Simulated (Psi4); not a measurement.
**Single-point calculation, with input and output: NH3**

System: NH3, SMILES N.
Method: r2SCAN/cc-pVDZ, RKS (Psi4 1.11).

The geometry comes from this level: PBE0-D4/def2-TZVP.

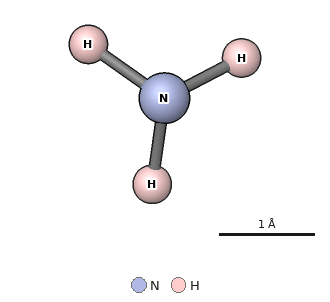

Figure 1. The structure (ball-and-stick view, seen on its broad side). Bond lengths as drawn: H–N 1.01 Å.

## Key numbers

```json
{"quantity": "outcome", "value": "converged"}
{"quantity": "total energy", "value": "−56.534341 hartree"}
{"quantity": "basis functions", "value": "29"}
{"quantity": "HOMO", "value": "−5.80 eV"}
{"quantity": "LUMO", "value": "2.12 eV"}
{"quantity": "dipole moment", "value": "1.62 D"}
{"quantity": "hardware", "value": "1 thread of Intel Xeon @ 2.50GHz (Skylake/Cascade Lake), 12 GiB of memory available, shared host"}
{"quantity": "wall time", "value": "3.3 s"}
{"quantity": "peak memory", "value": "0.21 GiB"}
```

These settings are looser than, or depart from, a standard set-up, so the numbers are not reference values for this system.

## Input file (input.dat)
```
memory 1600 mb

molecule {
  0 1
  N     -0.069910     0.249470     0.110930
  H      0.490470    -0.301820     0.749180
  H     -0.887480    -0.301940    -0.118910
  H      0.466920     0.354280    -0.741200
  symmetry c1
}

set basis cc-pVDZ
set puream true
set scf_type pk
set dft_radial_points 15
set dft_spherical_points 26

energy("r2scan")
```

Command:
```bash
psi4 -n 1 input.dat output.dat
```

## Output
```
Psi4 1.11 release

   => Loading Basis Set <=

    Name: CC-PVDZ
    Role: ORBITAL
    Keyword: BASIS

         ---------------------------------------------------------
                                   SCF
                              RKS Reference
                        1 Threads,   1525 MiB Core
         ---------------------------------------------------------

  ==> Geometry <==

    Molecular point group: c1
    Full point group: C1

    Geometry (in Angstrom), charge = 0, multiplicity = 1:

       Center              X                  Y                   Z               Mass
    ------------   -----------------  -----------------  -----------------  -----------------
         N           -0.016552279052     0.059066491715     0.026264401591    14.003074004430
         H            0.543827720948    -0.492223508285     0.664514401591     1.007825032230
         H           -0.834122279052    -0.492343508285    -0.203575598409     1.007825032230
         H            0.520277720948     0.163876491715    -0.825865598409     1.007825032230

  Running in c1 symmetry.

  Rotational constants: A =      9.98899  B =      9.98872  C =      6.30654 [cm^-1]
  Rotational constants: A = 299462.26821  B = 299454.39360  C = 189065.44340 [MHz]
  Nuclear repulsion =   11.949539011427511

  Charge       = 0
  Multiplicity = 1
  Electrons    = 10
  Nalpha       = 5
  Nbeta        = 5

  ==> Algorithm <==

  SCF Algorithm Type is PK.
  DIIS enabled.
  MOM disabled.
  Fractional occupation disabled.
  Guess Type is SAD.
  Energy threshold   = 1.00e-06
  Density threshold  = 1.00e-06
  Integral threshold = 1.00e-12

  ==> Primary Basis <==

  Basis Set: CC-PVDZ
    Blend: CC-PVDZ
    Number of shells: 15
    Number of basis functions: 29
    Number of Cartesian functions: 30
    Spherical Harmonics?: true
    Max angular momentum: 2

  ==> DFT Potential <==

   => LibXC <=

    Version 7.1.2

   => Composite Functional: R2SCAN <=

    r2SCAN Meta-GGA XC Functional  (0.1021/acs.jpclett.0c02405)

    Deriv               =              1
    GGA                 =           TRUE
    Meta                =           TRUE

    Exchange Hybrid     =          FALSE
    MP2 Hybrid          =          FALSE

   => Exchange Functionals <=

    1.0000   XC_MGGA_X_R2SCAN

   => Correlation Functionals <=

    1.0000   XC_MGGA_C_R2SCAN

   => LibXC Density Thresholds  <==

    XC_MGGA_C_R2SCAN:  1.00E-15
    XC_MGGA_X_R2SCAN:  1.00E-11

   => Molecular Quadrature <=

    Radial Scheme          =       TREUTLER
    Pruning Scheme         =           NONE
    Nuclear Scheme         =       TREUTLER

    Blocking Scheme        =         OCTREE
    BS radius alpha        =              1
    Pruning alpha          =              1
    Radial Points          =             15
    Spherical Points       =             26
    Total Points           =           1552
    Total Blocks           =             21
    Max Points             =            189
    Max Functions          =             29
    Weights Tolerance      =       1.00E-15

  ==> Integral Setup <==

  Using in-core PK algorithm.
   Calculation information:
      Number of atoms:                   4
      Number of AO shells:              15
      Number of primitives:             37
      Number of atomic orbitals:        30
      Number of basis functions:        29

      Integral cutoff                 1.00e-12
      Number of threads:                 1

  Performing in-core PK
  Using 189660 doubles for integral storage.
  We computed 7260 shell quartets total.
  Whereas there are 7260 unique shell quartets.

  ==> DiskJK: Disk-Based J/K Matrices <==

    J tasked:                  Yes
    K tasked:                   No
    wK tasked:                  No
    Memory [MiB]:             1140
    Schwarz Cutoff:          1E-12

  Cached 100.0% of DFT collocation blocks in 0.003 [GiB].

  Minimum eigenvalue in the overlap matrix is 2.9488330442E-02.
  Reciprocal condition number of the overlap matrix is 6.6977944415E-03.
    Using symmetric orthogonalization.

  ==> Pre-Iterations <==

  SCF Guess: Superposition of Atomic Densities via on-the-fly atomic UHF (no occupation information).

   -------------------------
    Irrep   Nso     Nmo
   -------------------------
     A         29      29
   -------------------------
    Total      29      29
   -------------------------

  ==> Iterations <==

                        Total Energy        Delta E     RMS |[F,P]|

   @RKS iter SAD:   -56.19553271349504   -5.61955e+01   0.00000e+00
   @RKS iter   1:   -56.31876973368641   -1.23237e-01   2.46748e-02 DIIS/ADIIS
   @RKS iter   2:   -56.11242532158090    2.06344e-01   3.24468e-02 DIIS/ADIIS
   @RKS iter   3:   -56.53409624984340   -4.21671e-01   9.23087e-04 DIIS/ADIIS
   @RKS iter   4:   -56.53433755918962   -2.41309e-04   1.08445e-04 DIIS/ADIIS
   @RKS iter   5:   -56.53434120383443   -3.64464e-06   1.48985e-05 DIIS
   @RKS iter   6:   -56.53434128501599   -8.11816e-08   2.19221e-06 DIIS
   @RKS iter   7:   -56.53434128692204   -1.90605e-09   3.95159e-07 DIIS
  Energy and wave function converged.

  ==> Post-Iterations <==

   Electrons on quadrature grid:
      Ntotal   =   10.0099196386 ; deviation = 9.920e-03

    Orbital Energies [Eh]
    ---------------------

    Doubly Occupied:

       1A    -14.159859     2A     -0.807911     3A     -0.417993
       4A     -0.413430     5A     -0.213130

    Virtual:

       6A      0.077880     7A      0.165368     8A      0.167849
       9A      0.524453    10A      0.529137    11A      0.654322
      12A      0.741595    13A      0.851015    14A      0.861933
      15A      1.076985    16A      1.081116    17A      1.150409
      18A      1.506513    19A      1.677841    20A      1.711788
      21A      1.729392    22A      2.018468    23A      2.025021
      24A      2.237894    25A      2.543559    26A      2.561179
      27A      2.692340    28A      3.007877    29A      3.017853

    Final Occupation by Irrep:
              A
    DOCC [     5 ]
    NA   [     5 ]
    NB   [     5 ]

  @RKS Final Energy:   -56.53434128692204

   => Energetics <=

    Nuclear Repulsion Energy =             11.9495390114275111
    One-Electron Energy =                 -99.7061012601686372
    Two-Electron Energy =                  39.2481741808792464
    DFT Exchange-Correlation Energy =      -8.0259532190601739
    Empirical Dispersion Energy =           0.0000000000000000
    VV10 Nonlocal Energy =                  0.0000000000000000
    Total Energy =                        -56.5343412869220430

Computation Completed

Properties will be evaluated at   0.000000,   0.000000,   0.000000 [a0]

Properties computed using the SCF density matrix

 Multipole Moments:

 ------------------------------------------------------------------------------------
     Multipole            Electronic (a.u.)      Nuclear  (a.u.)        Total (a.u.)
 ------------------------------------------------------------------------------------

 L = 1.  Multiply by 2.5417464519 to convert [e a0] to [Debye]
 Dipole X            :         -0.0563189            0.2156503            0.1593313
 Dipole Y            :          0.2029568           -0.7695439           -0.5665871
 Dipole Z            :          0.0942836           -0.3421840           -0.2479004
 Magnitude           :                                                    0.6386408

 ------------------------------------------------------------------------------------

	total time  =          1 seconds =       0.02 minutes

    Psi4 run time: 0:00:01.51
```

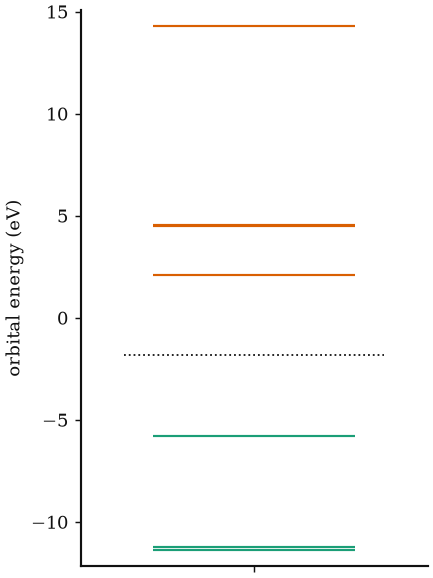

Figure 2. Orbital energies near the frontier; the dotted line parts filled from empty levels, and levels within 0.02 eV of each other stand side by side. Highest filled −5.80 eV, lowest empty 2.12 eV, 7.92 eV apart.
